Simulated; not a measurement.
# A ladder of settings on random alloy of the zinc-blende AlAs-InAs line, x = 0.125 (64 atoms)

Aim: see how far forces, energy, pressure and gap of random alloy of the zinc-blende AlAs-InAs line, x = 0.125 (64 atoms) move when the settings change, and what each change costs. A setting counts as converged where the r.m.s. difference of forces stays under 1 % of the r.m.s. force.

Calculated with an electronic-structure code; Kohn-Sham DFT, PBE, PAW (set soft_2), plane waves.

### 1. The structure

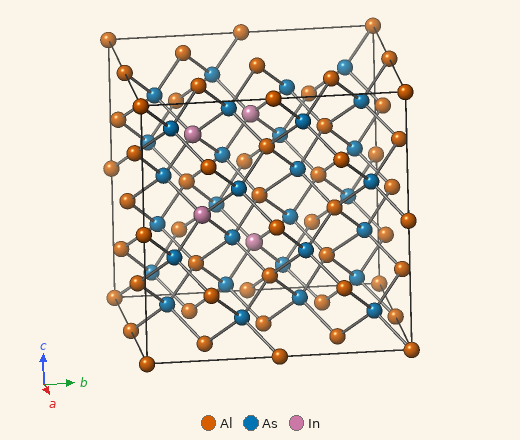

The cell as given, slightly off an axis (aluminium orange, arsenic blue, indium pink). Bonds to atoms that aren't drawn are left out. Some periodic images of atoms are drawn too.

The cell holds 64 atoms: 28 Al, 32 As and 4 In. Its edges and angles: a = 11.575 Å, b = 11.575 Å, c = 11.575 Å, α = 90.0°, β = 90.0°, γ = 90.0°. It derives from AlAs (zinc-blende AlAs-InAs) and InAs, repeated 2×2×2. Zinc-blende AlAs-InAs: 64 atoms, 4 of 32 Al sites given to In at random, cell and internal coordinates interpolated linearly between the end members (Vegard's rule); not relaxed, displaced by a Gaussian of 0.02 Å. Lattice constants are starting values near those of PBE.

What the set-up can't give: The host structure and its lattice constant were typed by rule, without a check against the phase diagram. Sampling is at Γ alone, for a cell whose shortest periodic width is 12 Å.

### 2. Plane-wave single point

This run is the reference for what follows, at a cutoff of 420 eV.

input.yaml reads:

```yaml
crystal:
  lattice:
    - [11.575, 0.0, 0.0]
    - [0.0, 11.575, 0.0]
    - [0.0, 0.0, 11.575]
  atoms:
    - { symbol: Al, position: [0.00281, 0.99894, 0.99909] }
    - { symbol: As, position: [0.12315, 0.1265, 0.12102] }
    - { symbol: Al, position: [0.00301, 0.24868, 0.25055] }
    - { symbol: As, position: [0.12457, 0.37753, 0.37144] }
    - { symbol: Al, position: [0.24944, 0.99934, 0.25196] }
    - { symbol: As, position: [0.3731, 0.1247, 0.37348] }
    - { symbol: Al, position: [0.25007, 0.25101, 0.9981] }
    - { symbol: As, position: [0.37698, 0.37656, 0.12587] }
    - { symbol: Al, position: [0.00156, 0.99882, 0.49979] }
    - { symbol: As, position: [0.12338, 0.12454, 0.62592] }
    - { symbol: Al, position: [0.9988, 0.24931, 0.74881] }
    - { symbol: As, position: [0.12354, 0.37384, 0.87498] }
    - { symbol: Al, position: [0.24807, 0.00041, 0.75287] }
    - { symbol: As, position: [0.37628, 0.12467, 0.87347] }
    - { symbol: Al, position: [0.24871, 0.25292, 0.50009] }
    - { symbol: As, position: [0.3739, 0.37533, 0.62863] }
    - { symbol: Al, position: [0.00021, 0.50107, 0.00052] }
    - { symbol: As, position: [0.12439, 0.62303, 0.1244] }
    - { symbol: Al, position: [0.99964, 0.75101, 0.25145] }
    - { symbol: As, position: [0.12661, 0.87549, 0.37653] }
    - { symbol: In, position: [0.2487, 0.50216, 0.25089] }
    - { symbol: As, position: [0.37448, 0.62584, 0.37487] }
    - { symbol: Al, position: [0.25196, 0.75263, 0.00378] }
    - { symbol: As, position: [0.37259, 0.8725, 0.12413] }
    - { symbol: Al, position: [0.00028, 0.50151, 0.50055] }
    - { symbol: As, position: [0.12151, 0.62447, 0.62643] }
    - { symbol: Al, position: [0.0004, 0.75132, 0.74962] }
    - { symbol: As, position: [0.12465, 0.87532, 0.87571] }
    - { symbol: In, position: [0.25034, 0.50021, 0.74884] }
    - { symbol: As, position: [0.37565, 0.62521, 0.87695] }
    - { symbol: Al, position: [0.25207, 0.75032, 0.49935] }
    - { symbol: As, position: [0.3739, 0.87573, 0.62513] }
    - { symbol: Al, position: [0.49941, 8.0e-05, 0.99893] }
    - { symbol: As, position: [0.62621, 0.12423, 0.12712] }
    - { symbol: Al, position: [0.5007, 0.25103, 0.24811] }
    - { symbol: As, position: [0.62529, 0.37628, 0.37335] }
    - { symbol: Al, position: [0.74954, 6.0e-05, 0.24763] }
    - { symbol: As, position: [0.87554, 0.12646, 0.37351] }
    - { symbol: Al, position: [0.75061, 0.24773, 0.99993] }
    - { symbol: As, position: [0.87221, 0.37694, 0.12571] }
    - { symbol: Al, position: [0.49996, 0.99866, 0.5022] }
    - { symbol: As, position: [0.6284, 0.12179, 0.62714] }
    - { symbol: In, position: [0.50281, 0.25058, 0.74793] }
    - { symbol: As, position: [0.62649, 0.37469, 0.87396] }
    - { symbol: Al, position: [0.74787, 0.00095, 0.75137] }
    - { symbol: As, position: [0.87392, 0.1259, 0.87302] }
    - { symbol: In, position: [0.75139, 0.25008, 0.49968] }
    - { symbol: As, position: [0.87482, 0.3765, 0.6263] }
    - { symbol: Al, position: [0.50091, 0.50024, 0.00013] }
    - { symbol: As, position: [0.62607, 0.6254, 0.12618] }
    - { symbol: Al, position: [0.49946, 0.74579, 0.25179] }
    - { symbol: As, position: [0.62878, 0.87576, 0.37483] }
    - { symbol: Al, position: [0.74976, 0.49979, 0.25003] }
    - { symbol: As, position: [0.87306, 0.62411, 0.37328] }
    - { symbol: Al, position: [0.75043, 0.74949, 0.00086] }
    - { symbol: As, position: [0.8747, 0.8767, 0.12537] }
    - { symbol: Al, position: [0.50379, 0.49672, 0.49888] }
    - { symbol: As, position: [0.62656, 0.62937, 0.62457] }
    - { symbol: Al, position: [0.50008, 0.74961, 0.7523] }
    - { symbol: As, position: [0.6245, 0.87618, 0.87445] }
    - { symbol: Al, position: [0.7478, 0.50054, 0.75087] }
    - { symbol: As, position: [0.87723, 0.62481, 0.87393] }
    - { symbol: Al, position: [0.75097, 0.75042, 0.50048] }
    - { symbol: As, position: [0.87487, 0.877, 0.62564] }
kpoints:
  mp_grid: { grid: [1, 1, 1] }
hamiltonian:
  xc: pbe
scf:
  occupations: { method: gaussian, width: 0.025 }
output:
  forces: true
  stress: true
  populations: true
  dos:
    method: { smearing: { sigma: 0.15 } }
    de: 0.1
    projected: { site_lists: { Al: [Al], As: [As], In: [In] } }
  eigenvalues: true
  write_density: true
  write_potential: true
  volumetric_format: npy
```

Started as:

```console
dft run input.yaml --threads 4 --pin off --max-ram 8192MiB --backend cpu --events-out ev --progress --plain --runs-dir out
```

Numbers of over 12 decimals in the logs are rounded to 6 here.

Log:

```text
Engine: dft, aarch64-unknown-linux-gnu
Pseudopotentials: kind: paw
Pseudopotential: Al, paw, valence charge 3, recommended cutoff 420 eV (normal), Al.paw
Pseudopotential: As, paw, valence charge 15, recommended cutoff 420 eV (normal), As.paw
Pseudopotential: In, paw, valence charge 13, recommended cutoff 420 eV (normal), In.paw
[... 5 lines on functional and potentials left out ...]
Crystal: 64 atoms, lattice volume = 1550.826 Å³
Basis set: ecut = 420 eV, 30551 PW (Γ), exchange–correlation on 160×160×160 points (8 copies of the dense FFT grid, shifted against one another)
Bands: 372, of which v1, the nominal top of the filled ones, is band 308 counted from 1 (307 counted from 0)
Symmetry: 1 space group operations
Space group: P1 (ITA 1), of the structure as read, at distance tolerance 1.2e-4 Å
k-points: 1
[... 7 lines on functional and potentials left out ...]
Initial density: superposition of atomic densities (neutral atoms: chi_scale 0, normalization atom), corrected by the library's trained network
Initial wavefunctions: pseudopotential atomic-orbital guess
Functional: x = pbe(κ = 0.804, μ = 0.219515), c = pbe(β = 0.066725)
SCF iter   1: F=—  HF=-192860.909779 eV  |F-HF|=—  |Δ(HF+E_count)|=         —  Δρ=7.03e-4  dr2=1.24e-2  ethr=1.77e-3  ⟨swp⟩=6.0  Hψ=1428  notcnv=0  defer=6
preconditioner: auto → Resta (q_TF=auto, 2.339 Å⁻¹)  ε∞=3.9  [insulator: Δε(μ)=1.364 eV  Ē_g=9.523 eV  σ=0.025 eV  W_gap=1.00  n_scr=340 (ndim 8)  ℏωp=16.2 eV  f_vac=0.018  D(μ)=0.00/eV (n_scr^D=0)  ε∞_Penn≈3.9]
SCF iter   2: F=—  HF=-192860.902971 eV  |F-HF|=—  |Δ(HF+E_count)|=   6.81e-3  Δρ=4.29e-4  dr2=3.10e-3  ethr=2.01e-6  ⟨swp⟩=2.0  Hψ=736  notcnv=0  defer=47
SCF iter   3: F=—  HF=-192860.904333 eV  |F-HF|=—  |Δ(HF+E_count)|=   1.36e-3  Δρ=1.30e-4  dr2=3.74e-4  ethr=5.04e-7  ⟨swp⟩=2.0  Hψ=624  notcnv=0  defer=47
SCF iter   4: F=—  HF=-192860.904023 eV  |F-HF|=—  |Δ(HF+E_count)|=   3.10e-4  Δρ=5.54e-5  dr2=5.93e-5  ethr=6.07e-8  ⟨swp⟩=2.0  Hψ=624  notcnv=0  defer=47
SCF iter   5: F=—  HF=-192860.905744 eV  |F-HF|=—  |Δ(HF+E_count)|=   1.72e-3  Δρ=1.33e-5  dr2=4.11e-6  ethr=9.62e-9  ⟨swp⟩=2.0  Hψ=624  notcnv=0  defer=47
SCF iter   6: F=—  HF=-192860.905746 eV  |F-HF|=—  |Δ(HF+E_count)|=   2.54e-6  Δρ=3.99e-6  dr2=4.11e-7  ethr=6.68e-10  ⟨swp⟩=2.0  Hψ=624  notcnv=0  defer=47
SCF iter   7: F=-192860.905747 eV  HF=-192860.905747 eV  |F-HF|=2.56e-8  |Δ(HF+E_count)|=   3.72e-7  Δρ=1.58e-6  dr2=6.93e-8  ethr=1.62e-11  ⟨swp⟩=15.0  Hψ=2882  notcnv=0
SCF 1 converged in 7 iterations: F = -192860.905747 eV  dr2 = 6.93e-8
  greatest PAW one-centre occupation: 0.999 electrons in one spin orbital (limit 2), on the As atom at site 15 (counted from 0), in its partial waves of l = 2
SCF converged after 7 iterations
Free energy (F): -192860.905747 eV
Harris-Foulkes:  -192860.905747 eV  (|F-HF|=2.56e-8)
Internal energy: -192860.905747 eV  (E = F + TS)
E sigma→0 (E₀):  -192860.905747 eV
Fermi energy:    6.921700 eV
--- Per-component energies (eV) ---
  E_band       = -8929.415425
  E_kinetic    = 4918.355278
  E_local      = -75725.800270  (includes V_loc(G=0)·N_el)
  E_nonlocal   = -19696.018535
  E_hartree    = 39617.526701
  E_xc         = -4498.342163
  E_vxc        = -3732.570902  (∫ρ·V_xc dr)
  E_paw        = -88453.812501  (= ΣΔE_a)
  E_vpaw       = 6071.551928  (= ΣTr[D̂ρ^β])
  E_aug_tail   = 0.000333  (compensation charges beyond the density's cutoff)
  E_ewald      = -49022.814589
  E_smearing   = -0.000000  (= −TS)
  E_closure    = -0.000000  (closes the sum)
  Σ components = -192860.905747   (vs F -192860.905747, Δ=0.00e0)
--- Forces (eV/Å), atoms counted from 1 ---
  atom   1  Al    -0.45588193     0.16304237    -0.04303308
  atom   2  As     0.37362226    -0.15938462     0.34132546
  atom   3  Al    -0.38497363     0.17820229    -0.23741220
  atom   4  As    -0.93345847    -1.08529734     1.37692118
  atom   5  Al    -0.10163517     0.11109309    -0.41846614
  atom   6  As     0.26996625     0.17674139     0.25661250
  atom   7  Al     0.15552135    -0.03079582     0.08819794
  atom   8  As     0.56461828    -0.83762056    -0.92776229
  atom   9  Al    -0.23689092     0.18874690    -0.02092097
  atom  10  As     0.18170072     0.10292743    -0.11002522
  atom  11  Al    -0.00806717     0.11622298     0.08862976
  atom  12  As    -0.71133617    -0.64591524     0.71414093
  atom  13  Al     0.12051101     0.01401121    -0.20718017
  atom  14  As    -0.84662367    -0.65505291     0.88823635
[...]
atom  63  Al     0.17209647     0.12606025    -0.09969095
  atom  64  As     0.00952849    -0.08764231     0.00126101
  max |Σ_I F_I| component: 4.33e-6 eV/Å
--- Stress (GPa, compression-positive) ---
        0.426349       0.026485      -0.060693
        0.026484       0.423760       0.107463
       -0.060693       0.107463       0.395027
  P = ⅓ Tr σ = 0.4150 GPa (4.150 kbar)
--- Band table (eV) ---
  k-point 0: bands = ["-28.3760", "-28.3716", "-28.3517", "-28.3441", [... 356 levels ...], "11.3397", "11.3727", "11.4214", "11.4276", "11.4751", "11.4976", "11.5665", "11.5750", "11.5950", "11.6087", "11.6196", "11.6237"]
--- Löwdin populations: 64 sites ---
  site symbol       q [e]
     0     Al      2.5893
     1     As     15.3595
     2     Al      2.5911
[...]
63     As     15.3603
  spilling = 0.002554 (of n_electrons = 616.000000)
```

The job ended after 17 s (4 threads of Arm Neoverse V2, shared host; peak memory 1.9 GiB).

Numbers from this run:

```yaml
free_energy: -192860.9057 eV
free_energy_per_atom: -3013.4517 eV/atom
scf_cycles: 7
pressure: 0.415 GPa
r_m_s_force_component: 0.4613 eV/Å
longest_force: 2.322 eV/Å
fermi_energy: 6.922 eV
spacing_of_highest_filled_and_lowest_empty_level: 1.366 eV
spilling_of_the_projection: 0.002554
```

The r.m.s. force component of 0.46 eV/Å and the pressure of 0.42 GPa set the scale for the differences below.

### 3. Support functions medium

The cell is solved in localised support functions.

This step: Kohn-Sham DFT, PBE, PAW (set soft_2), localised support functions (medium).

input.yaml, the sections that differ from step 2:

```yaml
scf:
  occupations: { method: gaussian, width: 0.025 }
  eigensolver: { kind: { support_functions: { accuracy: medium } } }
  max_iter: 150
output:
  forces: true
  stress: true
  populations: true
  dos:
    method: { smearing: { sigma: 0.15 } }
    de: 0.1
    projected: { site_lists: { Al: [Al], As: [As], In: [In] } }
# crystal, kpoints, hamiltonian: as in step 2
```

Log:

```text
Warning: scf.eigensolver.kind.support_functions: disabling space-group detection — the functions' gradient is summed over unrotated k-points, so no spatial operation reduces the k-mesh or symmetrises the density; time reversal is kept, so that k and −k are solved as one point where they differ and the mesh holds both, and exact exchange and, on two spinor components, a DFT+U term hold to it where the run has them: [...]
settings of this run that can trade accuracy for cost: scf.eigensolver.kind.support_functions [...]
[...]
Crystal: 64 atoms, lattice volume = 1550.826 Å³
Basis set: ecut = 420 eV, 30551 PW (Γ), exchange–correlation on 160×160×160 points (8 copies of the dense FFT grid, shifted against one another)
Bands: 370, of which v1, the nominal top of the filled ones, is band 308 counted from 1 (307 counted from 0)
Symmetry: 1 space group operations
k-points: 1
[...]
SCF iter   1: F=—  HF=-192837.609577 eV  |F-HF|=—  |Δ(HF+E_count)|=         —  Δρ=3.11e-2  dr2=1.41e1  ethr=1.00e-1
[...]
SCF iter  12: F=—  HF=-192860.924803 eV  |F-HF|=—  |Δ(HF+E_count)|=   2.99e-3  Δρ=9.72e-6  dr2=2.09e-6  ethr=8.05e-10  κ⁻¹=4.2e-6(r=7)
SCF iter  13: F=-192860.926109 eV  HF=-192860.926109 eV  |F-HF|=3.36e-7  |Δ(HF+E_count)|=   1.31e-3  Δρ=6.89e-6  dr2=1.23e-6  ethr=3.40e-10
SCF 1 converged in 13 iterations: F = -192860.950515 eV  dr2 = 1.23e-6
[...]
output.dos: on the support functions the solved levels are converged up to 3.381 eV from the Fermi level, so that the curves end at 2.548 eV, below the run's highest bands: a larger scf.n_extra_bands or scf.max_iter (beside forces or a stress its default or more) can extend them
SCF converged after 13 iterations
Stability not checked: this state was not tested for a lower state beside it, because the mixer in use, unlike msr1, does not test its closes by its own steps (another_mixer; see scf.mixing.algorithm and scf.lower_state_search)
Free energy (F): -192860.950515 eV
[...]
Internal energy: -192860.950515 eV  (E = F + TS)
E sigma→0 (E₀):  -192860.950515 eV
Fermi energy:    6.921995 eV
[...]
Σ components = -192860.950515   (vs F -192860.950515, Δ=0.00e0)
--- Forces (eV/Å), atoms counted from 1 ---
  atom   1  Al    -0.45598380     0.16318306    -0.04326138
  atom   2  As     0.37362698    -0.15930701     0.34126649
  atom   3  Al    -0.38459328     0.17840374    -0.23729247
  atom   4  As    -0.93476649    -1.08503253     1.37661705
[...]
atom  64  As     0.00928293    -0.08784557     0.00124953
  max |Σ_I F_I| component: 2.71e-3 eV/Å
--- Stress (GPa, compression-positive) ---
        0.433810       0.026267      -0.060816
        0.026266       0.431057       0.107496
       -0.060815       0.107497       0.402288
  P = ⅓ Tr σ = 0.4224 GPa (4.224 kbar)
--- Band table (eV) ---
[...]
guard bands above this table: 27 of the run's 370 bands (output.publish_guard_bands: true publishes all)
--- Löwdin populations: 64 sites ---
  site symbol       q [e]
     0     Al      2.5891
     1     As     15.3596
     2     Al      2.5909
[...]
63     As     15.3604
  spilling = 0.002555 (of n_electrons = 616.000000)
[...]
```

Run time: 99 s. Hardware: 4 threads; peak memory 2.6 GiB.

The program notes that the band table was not solved further than the SCF left it and it switched symmetry off.

Keys that differ from the reference: support_functions.accuracy = "medium" and scf.max_iter = 150.

Forces differ from the reference by 0.26 meV/Å r.m.s., 0.056 % of their size, well within a tolerance of 1 %; the energy by -0.70 meV/atom. It took 99 s and 13 cycles; the reference's time can't be set against it, since the two runs asked for unlike analyses. The two runs also began from different starting densities, which bears on cycles and time.

### 4. Cutoff 200 eV

The basis is cut, and this run measures the price in accuracy. It goes from 420 to 200 eV.

This step: Kohn-Sham DFT, PBE, PAW (set soft_2), plane waves.

input.yaml, the sections that differ from step 3:

```yaml
scf:
  occupations: { method: gaussian, width: 0.025 }
output:
  forces: true
  stress: true
  populations: true
  dos:
    method: { smearing: { sigma: 0.15 } }
    de: 0.1
    projected: { site_lists: { Al: [Al], As: [As], In: [In] } }
  eigenvalues: true
basis:
  ecutwfc: "200 eV"
# crystal, kpoints, hamiltonian: as in step 3
```

Log:

```text
Warning: basis.ecutwfc = 200 eV is below the records' recommended 420 eV, and the density's cutoff is lower with it unless basis.ecutrho_ratio is high enough to keep the records' density cutoff: compare with a run at a higher cutoff
[...]
Crystal: 64 atoms, lattice volume = 1550.826 Å³
Basis set: ecut = 200 eV, 9939 PW (Γ), exchange–correlation on 108×108×108 points (8 copies of the dense FFT grid, shifted against one another)
Bands: 372, of which v1, the nominal top of the filled ones, is band 308 counted from 1 (307 counted from 0)
Symmetry: 1 space group operations
[...]
k-points: 1
[...]
SCF iter   1: F=—  HF=-192706.468630 eV  |F-HF|=—  |Δ(HF+E_count)|=         —  Δρ=2.67e-2  dr2=5.38e0  ethr=1.77e-3  ⟨swp⟩=6.0  Hψ=1243  notcnv=0  defer=22
[...]
SCF iter   9: F=-192671.378939 eV  HF=-192671.378939 eV  |F-HF|=1.09e-8  |Δ(HF+E_count)|=   1.83e-7  Δρ=7.92e-7  dr2=2.83e-8  ethr=1.62e-11  ⟨swp⟩=11.0  Hψ=1354  notcnv=0
SCF 1 converged in 9 iterations: F = -192671.378939 eV  dr2 = 2.83e-8
[...]
SCF converged after 9 iterations
Free energy (F): -192671.378939 eV
[...]
Internal energy: -192671.378939 eV  (E = F + TS)
E sigma→0 (E₀):  -192671.378939 eV
Fermi energy:    6.765615 eV
[...]
--- Forces (eV/Å), atoms counted from 1 ---
  atom   1  Al    -0.48941369     0.17270967    -0.04761236
  atom   2  As     0.39527301    -0.18751504     0.36416635
  atom   3  Al    -0.40749882     0.20076426    -0.25710629
  atom   4  As    -0.85767173    -1.02462474     1.31292727
  atom   5  Al    -0.10636755     0.12386044    -0.45132669
  atom   6  As     0.26912726     0.17417605     0.26512034
  atom   7  Al     0.17416729    -0.02271000     0.09494516
  atom   8  As     0.52761102    -0.83212783    -0.90742877
  atom   9  Al    -0.25635437     0.20255847    -0.02288619
  atom  10  As     0.18726079     0.10319443    -0.13707923
  atom  11  Al    -0.00854599     0.12381488     0.08900266
  atom  12  As    -0.69594670    -0.61673313     0.69444450
  atom  13  Al     0.13095947     0.01149963    -0.22722551
  atom  14  As    -0.81765050    -0.61201765     0.87920724
[...]
atom  63  Al     0.18294387     0.13129449    -0.10336033
  atom  64  As     0.03167139    -0.10420273     0.00012215
  max |Σ_I F_I| component: 1.28e-4 eV/Å
--- Stress (GPa, compression-positive) ---
        1.425930       0.051236      -0.082785
        0.051235       1.411376       0.124893
       -0.082785       0.124893       1.419649
  P = ⅓ Tr σ = 1.4190 GPa (14.190 kbar)
--- Band table (eV) ---
[...]
--- Löwdin populations: 64 sites ---
  site symbol       q [e]
     0     Al      2.5159
     1     As     15.4239
     2     Al      2.5174
[...]
63     As     15.4248
  spilling = 0.003128 (of n_electrons = 616.000000)
```

Wall time 7.9 s (4 threads); peak memory 0.88 GiB.

The program notes that the cutoff lies under the one recommended for these potentials.

Forces differ from the reference by 32 meV/Å r.m.s., 6.9 % of their size, far over a tolerance of 1 %; the energy by +2961 meV/atom, the pressure by +1.0 GPa and the gap by -0.16 eV. The setting is coarser than the default on purpose.

(Continued in part 2 of 3.)

[Logs are printed without paths, hosts, clocks, repeated set-up lines and the standing remarks that a program may print on its own settings, such as how far it seeks lower states.]

[Hosts, paths, dates, database ids (printed as entryN), source tags and the programs' standing remarks are cut or masked in the printed files.]
